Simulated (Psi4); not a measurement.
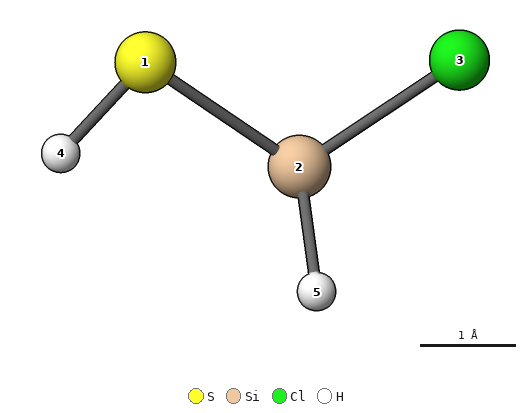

The structure (ball-and-stick view, seen on its broad side; atoms are numbered from 1 in the order of the input). Bond lengths as drawn: Cl–Si 2.05 Å, H–S 1.35 Å, H–Si 1.49 Å and S–Si 2.13 Å.

## Excited-state calculation, with input and output: SiH$_{2}$SCl (part 1 of 2)

SiH$_{2}$SCl, multiplicity 2, computed with CIS/def2-TZVP, UHF (Psi4 1.11).

The geometry comes from this level: PBE0-D4/def2-TZVP (4 decimals).

## Log
```
//>>>>>>>>>>>>>>>>>>>>>>>>>>>>>>>>>>>//
  //       Guess SCF, 3-21G Basis      //
  //<<<<<<<<<<<<<<<<<<<<<<<<<<<<<<<<<<<//

   => Loading Basis Set <=

    Name: 3-21G
    Role: ORBITAL
    Keyword: BASIS

         ---------------------------------------------------------
                           SCF Castup computation
         ---------------------------------------------------------
                                   SCF
                              UHF Reference
                        1 Threads,   1525 MiB Core
         ---------------------------------------------------------

  ==> Geometry <==

    Molecular point group: c1
    Full point group: C1

    Geometry (in Angstrom), charge = 0, multiplicity = 2:

       Center              X                  Y                   Z               Mass
    ------------   -----------------  -----------------  -----------------  -----------------
         S           -1.654373529565    -0.564684290090    -0.183356430274    31.972071174400
         SI           0.468626470435    -0.623484290090    -0.369356430274    27.976926534650
         CL           1.159226470435     1.117415709910     0.472543569726    34.968852682000
         H           -1.797873529565    -1.786384290090    -0.728856430274     1.007825032230
         H            1.049926470435    -1.763284290090     0.402843569726     1.007825032230

  Running in c1 symmetry.

  Rotational constants: A =      0.46648  B =      0.08656  C =      0.07391 [cm^-1]
  Rotational constants: A =  13984.64416  B =   2594.94101  C =   2215.69960 [MHz]
  Nuclear repulsion =  182.303621320240268

  Charge       = 0
  Multiplicity = 2
  Electrons    = 49
  Nalpha       = 25
  Nbeta        = 24

  ==> Algorithm <==

  SCF Algorithm Type is DF.
  DIIS enabled.
  MOM disabled.
  Fractional occupation disabled.
  Guess Type is SAD.
  Energy threshold   = 1.00e-06
  Density threshold  = 1.00e-06
  Integral threshold = 1.00e-12

  ==> Primary Basis <==

  Basis Set: 3-21G
    Blend: 3-21G
    Number of shells: 25
    Number of basis functions: 43
    Number of Cartesian functions: 43
    Spherical Harmonics?: false
    Max angular momentum: 1

   => Loading Basis Set <=

    Name: (3-21G AUX)
    Role: JKFIT
    Keyword: DF_BASIS_SCF

  ==> Integral Setup <==

  DFHelper Memory: AOs need 0.009 GiB; user supplied 1.118 GiB.
  SCF_SUBTYPE=INCORE selected. In-core MEM_DF algorithm will be used.
  Using in-core AOs.

  ==> MemDFJK: Density-Fitted J/K Matrices <==

    J tasked:                   Yes
    K tasked:                   Yes
    wK tasked:                   No
    Memory [MiB]:              1144
    Algorithm:                 Core
    Schwarz Cutoff:           1E-12
    Mask sparsity (%):       5.1920
    Fitting Condition:        1E-10

   => Auxiliary Basis Set <=

  Basis Set: (3-21G AUX)
    Blend: DEF2-UNIVERSAL-JKFIT
    Number of shells: 126
    Number of basis functions: 505
    Number of Cartesian functions: 505
    Spherical Harmonics?: false
    Max angular momentum: 4

  Minimum eigenvalue in the overlap matrix is 1.8523401528E-02.
  Reciprocal condition number of the overlap matrix is 5.2090314128E-03.
    Using symmetric orthogonalization.

  ==> Pre-Iterations <==

  SCF Guess: Superposition of Atomic Densities via on-the-fly atomic UHF (no occupation information).

   -------------------------
    Irrep   Nso     Nmo
   -------------------------
     A         43      43
   -------------------------
    Total      43      43
   -------------------------

  ==> Iterations <==

                           Total Energy        Delta E     RMS |[F,P]|

   @DF-UHF iter SAD: -1141.17169413612487   -1.14117e+03   0.00000e+00
   @DF-UHF iter   1: -1141.38168894550040   -2.09995e-01   5.13600e-03 ADIIS/DIIS
   @DF-UHF iter   2: -1141.42184091037802   -4.01520e-02   1.77140e-03 ADIIS/DIIS
   @DF-UHF iter   3: -1141.42633552518600   -4.49461e-03   4.30122e-04 ADIIS/DIIS
   @DF-UHF iter   4: -1141.42690977429311   -5.74249e-04   1.24561e-04 ADIIS/DIIS
   @DF-UHF iter   5: -1141.42700502100365   -9.52467e-05   4.24458e-05 DIIS
   @DF-UHF iter   6: -1141.42701745353656   -1.24325e-05   1.69344e-05 DIIS
   @DF-UHF iter   7: -1141.42701910547044   -1.65193e-06   8.14433e-06 DIIS
   @DF-UHF iter   8: -1141.42701948279228   -3.77322e-07   3.20714e-06 DIIS
   @DF-UHF iter   9: -1141.42701954290055   -6.01083e-08   1.17172e-06 DIIS
   @DF-UHF iter  10: -1141.42701955088046   -7.97991e-09   3.94341e-07 DIIS
  Energy and wave function converged.

  ==> Post-Iterations <==

   @Spin Contamination Metric:   3.875978856E-03
   @S^2 Expected:                7.500000000E-01
   @S^2 Observed:                7.538759789E-01
   @S   Expected:                5.000000000E-01
   @S   Observed:                5.000000000E-01

    Orbital Energies [Eh]
    ---------------------

    Alpha Occupied:

       1A   -104.111763     2A    -91.336938     3A    -68.388639
       4A    -10.507944     5A     -8.939750     6A     -7.971449
       7A     -7.967664     8A     -7.966718     9A     -6.614636
      10A     -6.612832    11A     -6.609382    12A     -6.203086
      13A     -4.301442    14A     -4.295990    15A     -4.293930
      16A     -1.130786    17A     -1.024142    18A     -0.734341
      19A     -0.592548    20A     -0.543962    21A     -0.516090
      22A     -0.496966    23A     -0.463335    24A     -0.429024
      25A     -0.348991

    Alpha Virtual:

      26A      0.093805    27A      0.120840    28A      0.164039
      29A      0.209150    30A      0.405799    31A      0.433092
      32A      0.451095    33A      0.477285    34A      0.663168
      35A      0.692136    36A      0.720041    37A      0.767686
      38A      0.818989    39A      0.857387    40A      0.875477
      41A      0.977726    42A      1.184772    43A      1.313795

    Beta Occupied:

       1A   -104.110917     2A    -91.335625     3A    -68.382520
       4A    -10.507008     5A     -8.938284     6A     -7.970360
       7A     -7.966328     8A     -7.964870     9A     -6.612845
      10A     -6.610823    11A     -6.606028    12A     -6.193377
      13A     -4.291674    14A     -4.290109    15A     -4.279524
      16A     -1.121808    17A     -1.012564    18A     -0.691771
      19A     -0.582568    20A     -0.522377    21A     -0.496511
      22A     -0.484008    23A     -0.446611    24A     -0.409283

    Beta Virtual:

      25A      0.001224    26A      0.123962    27A      0.145106
      28A      0.166687    29A      0.236275    30A      0.422592
      31A      0.457342    32A      0.489503    33A      0.500153
      34A      0.666984    35A      0.696557    36A      0.729304
      37A      0.770633    38A      0.828028    39A      0.861817
      40A      0.879512    41A      0.982960    42A      1.185621
      43A      1.330225

    Final Occupation by Irrep:
              A
    DOCC [    24 ]
    SOCC [     1 ]
    NA   [    25 ]
    NB   [    24 ]

  @DF-UHF Final Energy: -1141.42701955088046

   => Energetics <=

    Nuclear Repulsion Energy =            182.3036213202402678
    One-Electron Energy =               -1943.2311239560820013
    Two-Electron Energy =                 619.5004830849615018
    Total Energy =                      -1141.4270195508802317

  UHF NO Occupations:
  HONO-2 :   23  A 1.9996084
  HONO-1 :   24  A 1.9988538
  HONO-0 :   25  A 1.0000000
  LUNO+0 :   26  A 0.0011462
  LUNO+1 :   27  A 0.0003916
  LUNO+2 :   28  A 0.0002264
  LUNO+3 :   29  A 0.0000983

Computation Completed

  //>>>>>>>>>>>>>>>>>>>>>>>>>>>>>>>>>>>//
  //                SCF                //
  //<<<<<<<<<<<<<<<<<<<<<<<<<<<<<<<<<<<//

   => Loading Basis Set <=

    Name: DEF2-TZVP
    Role: ORBITAL
    Keyword: BASIS

         ---------------------------------------------------------
                                   SCF
                              UHF Reference
                        1 Threads,   1525 MiB Core
         ---------------------------------------------------------

  ==> Geometry <==

    Molecular point group: c1
    Full point group: C1

    Geometry (in Angstrom), charge = 0, multiplicity = 2:

       Center              X                  Y                   Z               Mass
    ------------   -----------------  -----------------  -----------------  -----------------
         S           -1.654373529565    -0.564684290090    -0.183356430274    31.972071174400
         SI           0.468626470435    -0.623484290090    -0.369356430274    27.976926534650
         CL           1.159226470435     1.117415709910     0.472543569726    34.968852682000
         H           -1.797873529565    -1.786384290090    -0.728856430274     1.007825032230
         H            1.049926470435    -1.763284290090     0.402843569726     1.007825032230

  Running in c1 symmetry.

  Rotational constants: A =      0.46648  B =      0.08656  C =      0.07391 [cm^-1]
  Rotational constants: A =  13984.64416  B =   2594.94101  C =   2215.69960 [MHz]
  Nuclear repulsion =  182.303621320240268

  Charge       = 0
  Multiplicity = 2
  Electrons    = 49
  Nalpha       = 25
  Nbeta        = 24

  ==> Algorithm <==

  SCF Algorithm Type is DF.
  DIIS enabled.
  MOM disabled.
  Fractional occupation disabled.
  Guess Type is SAD.
  Energy threshold   = 1.00e-06
  Density threshold  = 1.00e-06
  Integral threshold = 1.00e-12

  ==> Primary Basis <==

  Basis Set: DEF2-TZVP
    Blend: DEF2-TZVP
    Number of shells: 47
    Number of basis functions: 123
    Number of Cartesian functions: 138
    Spherical Harmonics?: true
    Max angular momentum: 3

   => Loading Basis Set <=

    Name: (DEF2-TZVP AUX)
    Role: JKFIT
    Keyword: DF_BASIS_SCF

  Computing basis projection from 3-21G to DEF2-TZVP

  ==> Integral Setup <==

  DFHelper Memory: AOs need 0.050 GiB; user supplied 1.118 GiB.
  SCF_SUBTYPE=INCORE selected. In-core MEM_DF algorithm will be used.
  Using in-core AOs.

  ==> MemDFJK: Density-Fitted J/K Matrices <==

    J tasked:                   Yes
    K tasked:                   Yes
    wK tasked:                   No
    Memory [MiB]:              1144
    Algorithm:                 Core
    Schwarz Cutoff:           1E-12
    Mask sparsity (%):       3.2256
    Fitting Condition:        1E-10

   => Auxiliary Basis Set <=

  Basis Set: (DEF2-TZVP AUX)
    Blend: DEF2-UNIVERSAL-JKFIT
    Number of shells: 126
    Number of basis functions: 420
    Number of Cartesian functions: 505
    Spherical Harmonics?: true
    Max angular momentum: 4

  Minimum eigenvalue in the overlap matrix is 3.6031472629E-03.
  Reciprocal condition number of the overlap matrix is 7.6099438192E-04.
    Using symmetric orthogonalization.

  ==> Pre-Iterations <==

  SCF Guess: Orbitals guess was supplied from a previous computation.

   -------------------------
    Irrep   Nso     Nmo
   -------------------------
     A        123     123
   -------------------------
    Total     123     123
   -------------------------

  ==> Iterations <==

                           Total Energy        Delta E     RMS |[F,P]|

   @DF-UHF iter   0: -1146.49882520013762   -1.14650e+03   5.59482e-02
   @DF-UHF iter   1: -1147.19130853163483   -6.92483e-01   1.73373e-03 ADIIS/DIIS
   @DF-UHF iter   2: -1147.20377854770572   -1.24700e-02   4.82253e-04 ADIIS/DIIS
   @DF-UHF iter   3: -1147.20580080693389   -2.02226e-03   1.65013e-04 ADIIS/DIIS
   @DF-UHF iter   4: -1147.20613285239119   -3.32045e-04   4.47892e-05 DIIS
   @DF-UHF iter   5: -1147.20618373718639   -5.08848e-05   1.38063e-05 DIIS
   @DF-UHF iter   6: -1147.20618895237726   -5.21519e-06   5.85858e-06 DIIS
   @DF-UHF iter   7: -1147.20619027797147   -1.32559e-06   2.33129e-06 DIIS
   @DF-UHF iter   8: -1147.20619050977893   -2.31807e-07   1.00248e-06 DIIS
   @DF-UHF iter   9: -1147.20619055607540   -4.62965e-08   3.57139e-07 DIIS
  Energy and wave function converged.

  ==> Post-Iterations <==

   @Spin Contamination Metric:   7.670662408E-03
   @S^2 Expected:                7.500000000E-01
   @S^2 Observed:                7.576706624E-01
   @S   Expected:                5.000000000E-01
   @S   Observed:                5.000000000E-01

    Orbital Energies [Eh]
    ---------------------

    Alpha Occupied:

       1A   -104.835244     2A    -91.966328     3A    -68.849032
       4A    -10.564907     5A     -8.972696     6A     -8.032477
       7A     -8.030619     8A     -8.030241     9A     -6.655194
      10A     -6.653366    11A     -6.652188    12A     -6.193920
      13A     -4.304897    14A     -4.297147    15A     -4.295839
      16A     -1.110021    17A     -0.989186    18A     -0.705805
      19A     -0.577849    20A     -0.538061    21A     -0.508967
      22A     -0.492357    23A     -0.458542    24A     -0.416295
      25A     -0.337257

    Alpha Virtual:

      26A      0.106981    27A      0.125273    28A      0.129943
      29A      0.172047    30A      0.253425    31A      0.262706
      32A      0.268945    33A      0.293359    34A      0.297616
      35A      0.322093    36A      0.339360    37A      0.351004
      38A      0.375743    39A      0.404444    40A      0.453193
      41A      0.469364    42A      0.504953    43A      0.518111
      44A      0.544092    45A      0.561926    46A      0.588826
      47A      0.624213    48A      0.647334    49A      0.680879
      50A      0.712015    51A      0.725298    52A      0.773833
      53A      0.797274    54A      0.808533    55A      0.833300
      56A      0.902492    57A      1.004425    58A      1.144100
      59A      1.158152    60A      1.167774    61A      1.194430
      62A      1.213082    63A      1.256187    64A      1.273015
      65A      1.307270    66A      1.370470    67A      1.424674
      68A      1.436194    69A      1.462685    70A      1.486037
      71A      1.492841    72A      1.635156    73A      1.670861
      74A      1.713319    75A      1.778763    76A      1.786570
      77A      1.798879    78A      1.827679    79A      1.873890
      80A      1.910232    81A      1.980165    82A      2.032634
      83A      2.063237    84A      2.099825    85A      2.111222
      86A      2.135315    87A      2.149140    88A      2.178742
      89A      2.197056    90A      2.201481    91A      2.250726
      92A      2.293246    93A      2.359565    94A      2.368724
      95A      2.403566    96A      2.431451    97A      2.465449
      98A      2.498226    99A      2.507192   100A      2.529457
     101A      2.557788   102A      2.570120   103A      2.613091
     104A      2.689087   105A      2.707797   106A      2.821896
     107A      2.872012   108A      2.948786   109A      3.054801
     110A      3.202776   111A      3.239796   112A      6.597263
     113A      6.750841   114A      6.829682   115A      9.549586
     116A      9.641443   117A      9.749712   118A     10.990174
     119A     11.493561   120A     11.509673   121A     11.949941
     122A     19.374074   123A     25.609268

    Beta Occupied:

       1A   -104.834301     2A    -91.964951     3A    -68.842693
       4A    -10.563978     5A     -8.971314     6A     -8.030624
       7A     -8.029785     8A     -8.028388     9A     -6.652751
      10A     -6.651897    11A     -6.649126    12A     -6.184535
      13A     -4.293132    14A     -4.292308    15A     -4.283610
      16A     -1.102794    17A     -0.979579    18A     -0.669333
      19A     -0.570417    20A     -0.523586    21A     -0.492504
      22A     -0.479774    23A     -0.445489    24A     -0.396335

    Beta Virtual:
```

Cost: the Psi4 run behind this (5 atoms in its input) needed 13 s (wall time) on one thread of Intel Xeon Platinum 8375C (Ice Lake). The host was shared with other jobs.
